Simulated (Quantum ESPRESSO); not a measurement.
# Changing the functional: rev-vdW-DF2, GBRV ultrasoft, PBE files against PBE, 14 surfaces

How far does the work function move when only the functional is swapped on fixed atoms, and is the shift the same for all surfaces?

Set-up. Quantum ESPRESSO 7.5 (pw.x, pp.x): slabs at the tabulated lattice constant, outer layers relaxed under PBE by the unnamed code (PAW) or by pw.x, 16 to 19 Å of vacuum, cold smearing of 0.02 Ry, SCF threshold 1e-7 Ry, k-spacings of 0.17 to 0.35 Å⁻¹ (2π included); slabs of magnetic metals were started with moments, and † marks those that keep one. The work function is the vacuum level of the electrostatic potential less the Fermi level. Covered slabs use open boundaries (ESM, bc1). The reference is PBE with GBRV ultrasoft files; atoms and mesh stay. The files were made under PBE and input_dft overrides the functional.

Results:

```
                                                 surface  PBE, GBRV (eV)  rev-vdW-DF2, GBRV ultrasoft, PBE files (eV)  shift (eV)  cutoff (Ry), new and old  CPU time, new over old
   Ca(111), 5 layers + C on fcc, sunk into the top layer            2.27                                         2.49       +0.22                    40, 40                     1.6
                        Li(100), 5 layers + Na on hollow            2.73                                         2.84       +0.11                    40, 40                     1.0
Ca(100), 5 layers + O on bridge, sunk into the top layer            2.86                                         2.97       +0.11                    40, 40                     1.2
                        Na(100), 5 layers + Ti on hollow            3.35                                         3.51       +0.16                    40, 40                     2.9
                                       Ag(110), 7 layers            4.15                                         4.44       +0.29                    40, 40                     1.1
                        Li(110), 5 layers + Ga on hollow            4.35                                         4.58       +0.23                    40, 40                     0.9
                          Re(0001), 4 layers + Co on top            4.45                                         4.72       +0.26                    40, 40                     1.2
                         Cu(100), 5 layers + P on bridge            4.75                                         4.93       +0.18                    40, 40                     1.1
                                       Pd(100), 7 layers            5.12                                         5.43       +0.30                    40, 40                     1.1
                            Rh(111), 5 layers + H on hcp            5.18                                         5.42       +0.24                    40, 40                     1.1
                                       Pd(111), 5 layers            5.26                                         5.57       +0.30                    40, 40                     1.7
                           Ba(100), 5 layers + Au on top            5.34                                         5.57       +0.22                    40, 40                     1.3
                     Mo(110), 5 layers + F on longbridge            6.17                                         6.42       +0.25                    40, 40                     0.9
                           Ti(0001), 4 layers + H on top            6.50                                         6.66       +0.17                    40, 40                     1.0
```

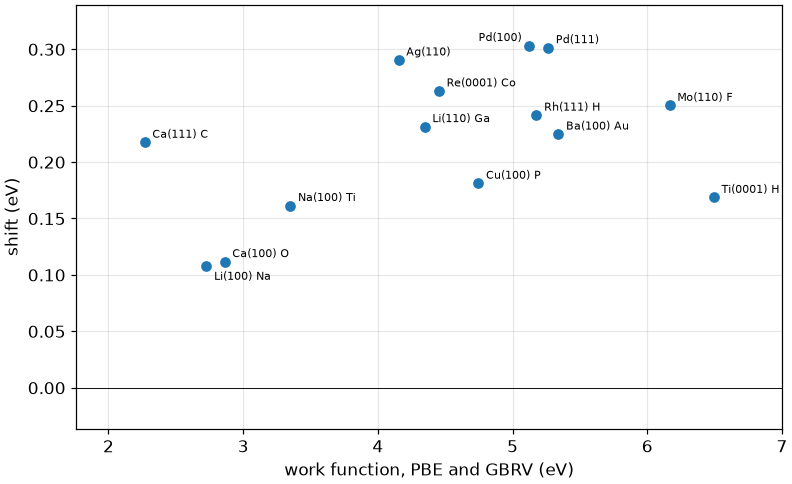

Shift of the work function against its PBE value.

What this shows: The shift runs from +0.11 eV (Li(100), 5 layers + Na on hollow) to +0.30 eV (Pd(100), 7 layers), with a median of +0.23 eV. It is not rigid: the spread is 0.20 eV. The new level costs 1.1 times the reference's CPU time in the median.

**Limits.** Rows were grouped by their PBE work function; over all 15 surfaces run at this level the shift spans +0.11 to +0.30 eV. Levels carry 0.01 to 0.02 eV of SCF slack. CPU times come from shared hosts of several kinds and are rough.

Wall times in the study that this comes from, which may hold more runs than are used here, on shared hosts:

| program | run | level | formula | atoms | k-mesh | cutoff | hardware | runs | wall time |
| --- | --- | --- | --- | --- | --- | --- | --- | --- | --- |
| Quantum ESPRESSO's pw.x | SCF | PBE | Ca5C; Li5Ga; Cu5P | 6 | 6×6×1 to 10×10×1 | 40 Ry | 4 MPI ranks of Arm Neoverse V2 | 6 | 97 s to 6.6 min each |
| Quantum ESPRESSO's pp.x | post-processing | PBE | Ca5C; Li5Ga; Cu5P | 6 | – | – | 4 MPI ranks of Arm Neoverse V2 | 3 | 0.89 to 1 s each |
| Quantum ESPRESSO's pw.x | SCF | rev-vdW-DF2 | Ca5C; Li5Ga; Cu5P | 6 | 6×6×1 to 10×10×1 | 40 Ry | 4 MPI ranks of Arm Neoverse V2 | 3 | 2.6 to 4.7 min each |
| Quantum ESPRESSO's pw.x | SCF | PBE | NaLi5 | 6 | 8×8×1 | 40 Ry | 2 MPI ranks of Arm Neoverse V2 | 2 | 3.9 to 8.3 min each |
| Quantum ESPRESSO's pp.x | post-processing | PBE | NaLi5 | 6 | – | – | 2 MPI ranks of Arm Neoverse V2 | 1 | 0.96 s |
| Quantum ESPRESSO's pw.x | SCF | rev-vdW-DF2 | NaLi5 | 6 | 8×8×1 | 40 Ry | 2 MPI ranks of Arm Neoverse V2 | 1 | 4 min |
| Quantum ESPRESSO's pw.x | SCF | PBE | various | 5 to 6 | 8×8×1 to 12×12×1 | 40 Ry | 4 MPI ranks of Arm Neoverse V1 | 7 | 35 s to 5.5 min each |
| Quantum ESPRESSO's pp.x | post-processing | PBE | various | 5 to 6 | – | – | 4 MPI ranks of Arm Neoverse V1 | 4 | 0.82 to 1.2 s each |
| Quantum ESPRESSO's pw.x | SCF | rev-vdW-DF2 | various | 5 to 6 | 8×8×1 to 12×12×1 | 40 Ry | 4 MPI ranks of Arm Neoverse V1 | 4 | 58 s to 6.8 min each |
| Quantum ESPRESSO's pw.x | SCF | PBE | Na5Ti; CoRe4; Ba5Au | 5 to 6 | 6×6×1 to 12×12×1 | 40 Ry | 4 MPI ranks of Intel Xeon Platinum 8259CL at 2.50GHz (Skylake/Cascade Lake) | 6 | 95 s to 10 min each |
| Quantum ESPRESSO's pp.x | post-processing | PBE | Na5Ti; CoRe4; Ba5Au | 5 to 6 | – | – | 4 MPI ranks of Intel Xeon Platinum 8259CL at 2.50GHz (Skylake/Cascade Lake) | 3 | 1.7 to 2.9 s each |
| Quantum ESPRESSO's pw.x | SCF | rev-vdW-DF2 | Na5Ti; CoRe4; Ba5Au | 5 to 6 | 6×6×1 to 12×12×1 | 40 Ry | 4 MPI ranks of Intel Xeon Platinum 8259CL at 2.50GHz (Skylake/Cascade Lake) | 3 | 1.9 to 8 min each |
| Quantum ESPRESSO's pw.x | SCF | PBE | Ag | 7 | 8×8×1 | 40 Ry | 4 MPI ranks of Arm Neoverse N1 | 1 | 3.8 min |
| Quantum ESPRESSO's pp.x | post-processing | PBE | Ag | 7 | – | – | 4 MPI ranks of Arm Neoverse N1 | 1 | 1.1 s |
| Quantum ESPRESSO's pw.x | SCF | rev-vdW-DF2 | Ag | 7 | 8×8×1 | 40 Ry | 4 MPI ranks of Arm Neoverse N1 | 1 | 4.1 min |
| Quantum ESPRESSO's pp.x | post-processing | rev-vdW-DF2 | Ag | 7 | – | – | 4 MPI ranks of Arm Neoverse N1 | 1 | 31 s |
| Quantum ESPRESSO's pw.x | SCF | PBE | Pd | 7 | 10×10×1 | 40 Ry | 8 MPI ranks of Arm Neoverse V2 | 1 | 41 s |
| Quantum ESPRESSO's pp.x | post-processing | PBE | Pd | 7 | – | – | 8 MPI ranks of Arm Neoverse V2 | 1 | 0.73 s |
| Quantum ESPRESSO's pw.x | SCF | rev-vdW-DF2 | Pd | 7 | 10×10×1 | 40 Ry | 8 MPI ranks of Arm Neoverse V2 | 1 | 45 s |
| Quantum ESPRESSO's pp.x | post-processing | rev-vdW-DF2 | Pd | 7 | – | – | 8 MPI ranks of Arm Neoverse V2 | 1 | 8 s |
| Quantum ESPRESSO's pp.x | post-processing | rev-vdW-DF2 | Pd | 5 | – | – | 4 MPI ranks of Arm Neoverse V1 | 1 | 15 s |
| Quantum ESPRESSO's pw.x | SCF | PBE | Ti4H | 5 | 12×12×1 | 40 Ry | 4 MPI ranks of AMD EPYC 9R14 (Zen 4) | 2 | 81 to 100 s each |
| Quantum ESPRESSO's pp.x | post-processing | PBE | Ti4H | 5 | – | – | 4 MPI ranks of AMD EPYC 9R14 (Zen 4) | 1 | 1.2 s |
| Quantum ESPRESSO's pw.x | SCF | rev-vdW-DF2 | Ti4H | 5 | 12×12×1 | 40 Ry | 4 MPI ranks of AMD EPYC 9R14 (Zen 4) | 1 | 77 s |

Each time is that of one step. Some steps read the files of earlier runs, which need not all be listed here.

[Logs are printed without paths, hosts, clocks, repeated set-up lines and the standing remarks that a program may print on its own settings, such as how far it seeks lower states.]
